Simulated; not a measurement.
## Bi on Au(111), bridge start, 2x2 cell: photoemission fingerprints

Wanted: core-level shifts and unfolded surface bands for Bi on Au(111), bridge start, 2x2 cell.

Method: DFT, PBE, plane-wave PAW, scalar-relativistic; PAW set soft_1, in the first sound run; inputs show where later runs differ.

### Step 1. Starting point

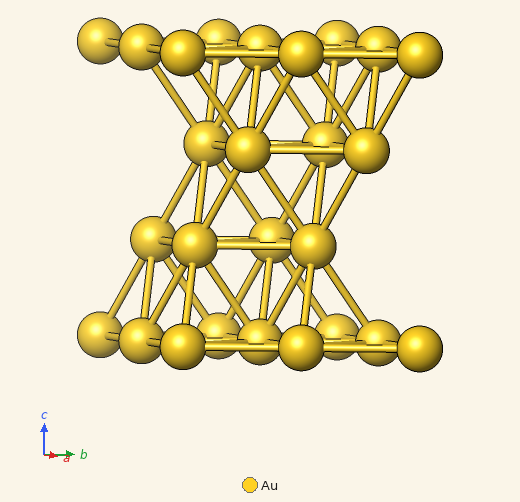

The starting structure, seen from the side, with the c axis up (gold yellow). 2×2×1 cells are drawn. Some periodic images of atoms are drawn too.

The cell holds 4 atoms: 4 Au. Its edges and angles: a = 2.942 Å, b = 2.942 Å, c = 22.205 Å, α = 90.0°, β = 90.0°, γ = 60.0°. It derives from Au. Vacuum lies along c.

### Step 2. The clean face

The clean face is the reference for what the added atoms change.

input.yaml reads:

```yaml
crystal:
  lattice:
    - [2.9415642097, 0.0, 0.0]
    - [1.4707821049, 2.5474693325, 0.0]
    - [0.0, 0.0, 22.2053313595]
  atoms:
    - { symbol: Au, position: [0.0, 0.0, 0.662243275] }
    - { symbol: Au, position: [0.666666667, 0.666666667, 0.554081092] }
    - { symbol: Au, position: [0.333333333, 0.333333333, 0.445918908] }
    - { symbol: Au, position: [0.0, 0.0, 0.337756725] }
kpoints:
  mp_grid: { grid: [18, 18, 1] }
scf:
  occupations: { method: fermi_dirac, width: 0.05 }
  n_extra_bands: 12
hamiltonian:
  xc: pbe
  pseudopotentials: { kind: paw, paw: { folder: soft_1 } }
output:
  forces: true
  write_potential: true
  volumetric_format: []
  dos:
    projected: true
    de: 0.05
    e_range: [-30, 12]
    method: { smearing: { sigma: 0.1, scheme: gaussian } }
efield:
  axis: 3
  dipole_correction: true
relax:
  f_tol: 0.03
  max_steps: 50
  constraints: [{ sites: [2, 3] }]
```

Command:

```bash
dft run input.yaml --threads 8 --pin off --max-ram 40960MiB --backend cuda --events-out ev --progress --plain --runs-dir out
```

Numbers of over 12 decimals in the logs are rounded to 6 here.

What it wrote:

```text
The last accepted step is kept in <dir> (removed where the run ends without a failure and the disk answers)
scf.n_extra_bands = 12 over 38 filled bands (N_el = 76.0): the run solves 50 bands
Engine: dft, aarch64-unknown-linux-gnu
Pseudopotentials: kind: paw
Pseudopotential: Au, paw, valence charge 19, recommended cutoff 420 eV (normal), soft_1/Au.paw
Functional definition: PBE
  parameter kappa = 0.804
  parameter beta = 0.066725
  exchange = pbe_x(kappa = kappa, mu = beta*pi^2/3)
  correlation = pbe_c(beta = beta)
[...]
Crystal: 4 atoms, lattice volume = 166.397 Å³
Basis set: ecut = 420 eV, 3207 PW (Γ), exchange–correlation on 40×40×300 points (8 copies of the dense FFT grid, shifted against one another)
Bands: 50, of which v1, the nominal top of the filled ones, is band 38 counted from 1 (37 counted from 0)
Symmetry: 6 space group operations
k-points: 37 of 324 (time reversal used)
Non-local potential: Au, projectors of the file, l = 0: 3, l = 1: 2, l = 2: 2, l = 3: 1
PAW form: soft (Blöchl's): semilocal exchange-correlation on the pseudo side does not see the compensation charge
PAW one-centre angular grid: Au, 590 points (default); XC on 64 Gauss nodes
Initial density: superposition of atomic densities (neutral atoms: chi_scale 0, normalization atom)
Initial wavefunctions: pseudopotential atomic-orbital guess
[...]
Functional: x = pbe(κ = 0.804, μ = 0.219515), c = pbe(β = 0.066725)
SCF iter   1: F=—  HF=-52605.106037 eV  |F-HF|=—  |Δ(HF+E_count)|=         —  Δρ=4.17e-2  dr2=3.61e0  ethr=3.10e-3  p=0.000 e·Å  D=1.78e-13 V/Å  ΔV_dip=-0.00 eV  dr2_dipole=3.05e-8  V_vac-E_F(+/−)=4.33/4.33 eV  ⟨swp⟩=7.5  Hψ=8170  notcnv=0  defer=69
efield: sawtooth ramp at fractional position 0.9500 (placed from the atoms, in the widest stretch of the axis that holds none; the zero of the levels goes with the place), width 0.1000; the density the first Hamiltonian is built on has a dipole p = 0.000 e·Å; the dipole correction subtracts the counter field D = 1.78e-13 V/Å, which shifts the + side's vacuum level by -0.00 eV against the − side's; the planar-averaged density in the ramp window peaks in size at 1.8e-5 e/Å³
preconditioner: auto → LDOS  [metal: Δε(μ)=0.057 eV  Ē_g=10.029 eV  σ=0.050 eV  W_gap=0.28  n_scr=16 (ndim 8)  ℏωp=19.1 eV  f_vac=0.527  D(μ)=1.26/eV (n_scr^D=8)  β→1.0]
SCF iter   2: F=—  HF=-52605.204106 eV  |F-HF|=—  |Δ(HF+E_count)|=   9.81e-2  Δρ=4.53e-2  dr2=3.21e0  ethr=3.10e-3  p=-0.000 e·Å  D=-4.46e-5 V/Å  ΔV_dip=0.00 eV  dr2_dipole=3.98e-7  V_vac-E_F(+/−)=5.77/5.77 eV  ⟨swp⟩=3.1  Hψ=4483  notcnv=0  defer=175
[...]
SCF iter   7: F=-52604.167274 eV  HF=-52604.167275 eV  |F-HF|=1.01e-6  |Δ(HF+E_count)|=   5.58e-6  Δρ=2.46e-5  dr2=2.07e-6  ethr=2.31e-8  p=-0.000 e·Å  D=-1.07e-7 V/Å  ΔV_dip=0.00 eV  dr2_dipole=6.61e-11  V_vac-E_F(+/−)=5.25/5.25 eV  ⟨swp⟩=19.1  Hψ=18644  notcnv=0
SCF 1 converged in 7 iterations: F = -52604.167274 eV  dr2 = 2.07e-6
  greatest PAW one-centre occupation: 1.000 electrons in one spin orbital (limit 2), on the Au atom at site 0 (counted from 0), in its partial waves of l = 0
relax step   1: F+E_penalty+E_count = -52604.16727428 eV  Δ(F+E_penalty+E_count) = +0.000e0 eV  max|allowed force component| = 1.497e-1 eV/Å  Δτ_max = 0.0000 Å  (7 SCF iters, dr2 threshold 2.25e-5 eV, accepted)
[...]
iter 1 solved again at ethr=9.72e-6 eV; its pass at ethr=3.10e-3 eV (dr2=7.39e-3 eV) is discarded
SCF iter   1: F=—  HF=-52604.165601 eV  |F-HF|=—  |Δ(HF+E_count)|=         —  Δρ=1.48e-3  dr2=7.73e-3  ethr=9.72e-6  p=-0.000 e·Å  D=-2.15e-7 V/Å  ΔV_dip=0.00 eV  dr2_dipole=2.31e-3  V_vac-E_F(+/−)=5.26/5.26 eV  ⟨swp⟩=2.6  Hψ=6158  notcnv=0  defer=181
efield: sawtooth ramp at fractional position 0.9500 (handed on by an earlier solve), width 0.1000; the density the first Hamiltonian is built on has a dipole p = -0.000 e·Å; the dipole correction subtracts the counter field D = -2.15e-7 V/Å, which shifts the + side's vacuum level by +0.00 eV against the − side's; the planar-averaged density in the ramp window peaks in size at 1.8e-5 e/Å³
[...]
SCF 2 converged in 5 iterations: F = -52604.166265 eV  dr2 = 1.36e-6
[...]
relax step   2: F+E_penalty+E_count = -52604.16626494 eV  Δ(F+E_penalty+E_count) = +1.009e-3 eV  max|allowed force component| = 1.870e-1 eV/Å  Δτ_max = 0.0552 Å  (5 SCF iters, dr2 threshold 1.40e-6 eV, rejected (line search))
[...]
SCF 3 converged in 6 iterations: F = -52604.168954 eV  dr2 = 3.86e-8
[...]
relax step   3: F+E_penalty+E_count = -52604.16895372 eV  Δ(F+E_penalty+E_count) = -1.679e-3 eV  max|allowed force component| = 3.324e-3 eV/Å  Δτ_max = 0.0228 Å  (6 SCF iters, accepted)
[...]
SCF converged after 6 iterations
Free energy (F): -52604.168954 eV
Harris-Foulkes:  -52604.168954 eV  (|F-HF|=2.00e-8)
Internal energy: -52604.153168 eV  (E = F + TS)
E sigma→0 (E₀):  -52604.161061 eV
Entropy (-TS):   -0.015786 eV (-3.947 meV/atom)
Fermi energy:    5.217616 eV
Dipole field:    D = -0.000554 V/Å  (p = -0.000509 e·Å, saw-weighted, corrected)
Work function:   Φ+ = 5.2625 eV   Φ− = 5.2502 eV
Levels:          The Fermi level and band energies are counted from a zero that moves with the ramp; work functions are not
--- Per-component energies (eV) ---
  E_band       = -1959.006671
  E_kinetic    = 2308.303215
  E_local      = -93278.538176  (includes V_loc(G=0)·N_el)
  E_nonlocal   = 392.822296
  E_hartree    = 45623.164731
  E_xc         = -858.034189
  E_vxc        = -1041.376298  (∫ρ·V_xc dr)
  E_paw        = -38927.319336  (= ΣΔE_a)
  E_vpaw       = -1586.523956  (= ΣTr[D̂ρ^β])
  E_aug_tail   = 0.006583  (compensation charges beyond the density's cutoff)
  E_efield     = 0.000000  (sawtooth field / dipole correction)
  E_vefield    = -0.000246  (∫n·V_field dr)
  E_ewald      = 32135.441709
  E_smearing   = -0.015786  (= −TS)
  E_closure    = 0.000000  (closes the sum)
  Σ components = -52604.168954   (vs F -52604.168954, Δ=0.00e0)
--- Forces (eV/Å), atoms counted from 1 ---
  atom   1  Au     0.00000000     0.00000000     0.00332441
  atom   2  Au     0.00000000     0.00000000     0.00056886
  atom   3  Au     0.00000000    -0.00000000     0.06458501
  atom   4  Au    -0.00000000    -0.00000000    -0.06846751
  max |Σ_I F_I| component: 1.08e-5 eV/Å
--- Band table (eV; the first three rows and the last of 37) ---
  k-point 0: bands = [... 34 lower, 2.5769, 3.0565, 3.0565, 3.3588, 3.3588, 4.2069, 5.6190, 9.8244, ... 8 higher]
  k-point 1: bands = [... 34 lower, 2.6524, 2.9281, 3.0547, 3.2584, 3.3622, 4.3918, 5.8780, 9.8721, ... 8 higher]
  k-point 2: bands = [... 34 lower, 2.5873, 2.7363, 3.0493, 3.2605, 3.3714, 4.7884, 6.5041, 10.0173, ... 8 higher]
  k-point 36: bands = [... 34 lower, 3.2227, 3.2244, 8.0187, 8.0225, 8.0640, 8.6475, 10.0054, 10.0102, ... 8 higher]
--- Relaxed structure (3 steps of the walk, 2 accepted, 0 SCFs on fresh bases) ---
  F+E_penalty+E_count = -52604.16895372 eV   max|allowed force component| = 3.324e-3 eV/Å
  atoms:
    - { symbol: Au, position: [0, 0, 0.662214] }
    - { symbol: Au, position: [0.666667, 0.666667, 0.553056] }
    - { symbol: Au, position: [0.333333, 0.333333, 0.445918908] }
    - { symbol: Au, position: [0.0, 0.0, 0.337757] }
```

It took 3.9 s on 1 × NVIDIA GB200 with 8 threads of Arm Neoverse V2, shared host; peak memory 1.2 GiB.

Relaxation path:

| step | energy less that of the first step (eV) | largest force component (eV/Å) |
| --- | --- | --- |
| 1 | 0.0000 | 0.1497 |
| 2 | 0.0010 | 0.1870 |
| 3 | -0.0017 | 0.0033 |

Relaxation step 2 was tried and not accepted.

The run keeps the 6 symmetry operations that it works with, so distortions that break them were not tested.

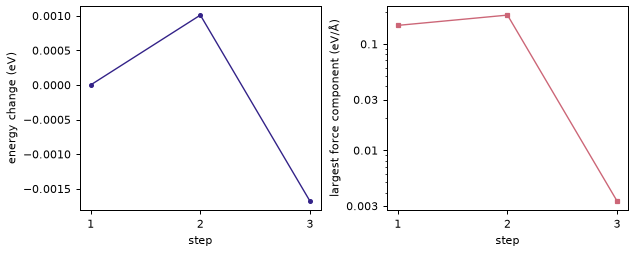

Energy and largest force along the relaxation.

The atoms that moved most (Å):

```csv
atom,dx,dy,dz,length
Au2,0.000,0.000,-0.023,0.023
```

The relaxed structure:

```xyz
4
Lattice="2.9416 0.0000 0.0000 1.4708 2.5475 0.0000 0.0000 0.0000 22.2053" Properties=species:S:1:pos:R:3
Au    0.0000    0.0000   14.7047
Au    2.9416    1.6983   12.2808
Au    1.4708    0.8492    9.9018
Au    0.0000    0.0000    7.5000
```

Numbers from this step:

| Property | Result |
| --- | --- |
| free energy | -52604.1690 eV |
| energy at zero smearing | -52604.1611 eV |
| smearing term TS | 0.01579 eV |
| Fermi energy | 5.218 eV |
| symmetry operations | 6 |
| zero of energy | Fermi level |
| share of occupied states in no projected shell | 0.0117 of the occupied states in the window |
| DOS at the Fermi level | 2.047 states/eV/cell |
| work function, upper face | 5.263 eV |
| work function, lower face | 5.250 eV |

The DOS has structure finer than the step of the table below, so its rows give means over 1 eV, whole bins alone (the curve runs from -10.5 to 9.62 eV). Peaks (eV: height): total -4.0: 13.4, -3.2: 10.2, -2.5: 11.8, -2.0: 13.5; Au 5d -4.0: 12.8, -3.2: 9.79, -2.5: 11.3, -2.0: 13.0; Au 6s -6.3: 1.51, 0.7: 1.37, 1.8: 1.58, 3.6: 1.35; Au 6p* 4.9: 2.70, 6.4: 2.89, 7.6: 3.59, 8.8: 3.50.

* holds the states left over by the projection beside any projected weight of its own. The DOS by E, zero at the Fermi level; means over each step; values in states/eV/cell:

```
E (eV)   total   Au 5d   Au 6s   Au 6p*
    -9  0.0733  3.6e-4  0.0724   5.9e-4
    -8   0.317  0.0106   0.302  0.00376
    -7   0.880   0.206   0.662   0.0123
    -6    5.03    3.89    1.10   0.0373
    -5    6.66    6.18   0.401   0.0736
    -4    10.2    9.75   0.354    0.121
    -3    9.18    8.75   0.329    0.106
    -2    9.53    9.16   0.313   0.0593
    -1    1.41   0.845   0.491   0.0741
     0    1.12   0.373   0.571    0.180
     1    1.37   0.279   0.694    0.398
     2    1.28   0.163   0.606    0.514
     3    1.29   0.103   0.603    0.586
     4    1.43  0.0772   0.622    0.727
     5    1.90  0.0488   0.295     1.56
     6    2.15  0.0298   0.217     1.90
     7    2.33  0.0200   0.108     2.20
     8    2.53  0.0160  0.0800     2.44
     9    2.90  0.0121  0.0423     2.85
```

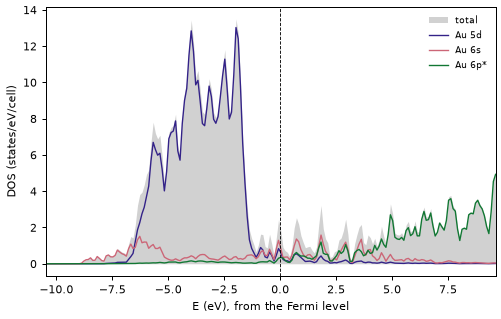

DOS against E.

Maxima picked by a test of local sharpness, so broad peaks and shoulders can be missing; peaks within 0.45 eV of a curve's cut are left out. Valence peaks, by row:

| photon energy (eV) | binding energy (eV) | height (% of the maximum within 13 eV) | main shell | its share (%) |
| --- | --- | --- | --- | --- |
| 21.2 | 3.85 | 99.21 | Au 5d | 99.84 |
| 21.2 | 2.25 | 100 | Au 5d | 99.87 |
| 100 | 3.8 | 98.07 | Au 5d | 99.74 |
| 100 | 2.4 | 100 | Au 5d | 99.78 |
| 150 | 3.8 | 98.67 | Au 5d | 98.9 |
| 150 | 2.35 | 100 | Au 5d | 99.06 |
| 1487 | 3.85 | 99.61 | Au 5d | 99.52 |
| 1487 | 2.2 | 100 | Au 5d | 99.6 |
| 8048 | 3.85 | 99.91 | Au 5d | 98.5 |
| 8048 | 2.2 | 100 | Au 5d | 98.73 |

The planar mean, electrostatic potential oscillates, so the rows of the table below give means over windows of 1 Å about each position, cut where the curve ends. Its maxima inside the range that stand out by 2 % of the span (Å: eV): 8.7: 1.02, 11.1: 0.831, 13.5: 1.18. Its minima: 7.5: -15.4, 9.9: -15.7, 12.3: -15.7, 14.7: -15.4.

From the Fermi level. The planar mean, electrostatic potential by z; means over each step:

```csv
z (Å),"planar mean, electrostatic potential (eV)"
0,5.26
1,5.25
2,5.25
3,5.25
4,5.24
5,5.17
6,3.92
7,-8.69
8,-8.93
9,-3.22
10,-13.6
11,-1.73
12,-12.1
13,-5.73
14,-5.68
15,-11.6
16,2.75
17,5.12
18,5.25
19,5.26
20,5.26
21,5.26
22,5.26
```

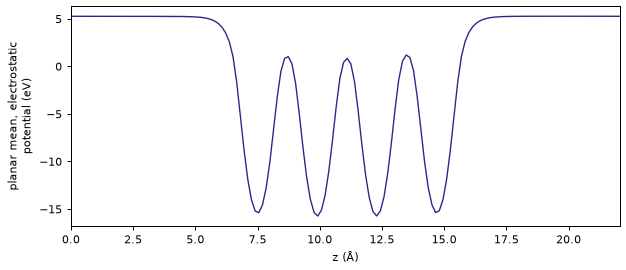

Planar mean, electrostatic potential, plotted against z.

The spectra weight each projected shell by its atomic cross section (Dirac–Hartree–Slater) and angular factor, for unpolarised light with the analyser at 45° from the beam. Broadening, on top of any smearing of the DOS itself: a Gaussian of 0.45 eV and a Lorentzian of 0.2 eV plus 0.08 times the binding energy (full widths), Fermi edge at 300 K. Each atom is damped by exp[−depth/(λ cos θ)], θ = 45° from the normal, λ from the universal curve. Curves are cut 10 eV under the photon energy, above any shell that the free atom's threshold puts out of reach, or at the lower edge of the window: 10.5 eV at 21.2 eV, 10.5 eV at 100 eV, 10.5 eV at 150 eV, 10.5 eV at 1486.7 eV and 10.5 eV at 8047.8 eV. Dipole terms alone, which is rough above 3 keV; no background, satellites or final-state effects.

Share of each shell in the spectrum's area (%), by photon energy:

```csv
shell,21.2 eV,100 eV,150 eV,1486.7 eV,8047.8 eV
Au 6s,0.3,0.6,2.6,1.1,3.6
Au 5d,99.7,99.4,97.3,98.8,96.3
```

Cross sections used, in Mb an electron:

```csv
shell,21.2 eV,100 eV,150 eV,1486.7 eV,8047.8 eV
Au 6s,0.081,0.0087,0.0060,2.8e-4,1.5e-5
Au 5d,3.0,0.18,0.027,0.0024,3.9e-5
```

At the Fermi level the DOS is 2.05 states/eV a cell.

(Continued in part 2 of 4.)

[Logs are printed without paths, hosts, clocks, repeated set-up lines and the standing remarks that a program may print on its own settings, such as how far it seeks lower states.]

[Hosts, paths, dates, database ids (printed as entryN), source tags and the programs' standing remarks are cut or masked in the printed files.]

[Maps of the electrostatic potential energy from the program leave out the sawtooth potential of an applied field or a dipole correction, so their vacuum need not be flat; work functions include it.]
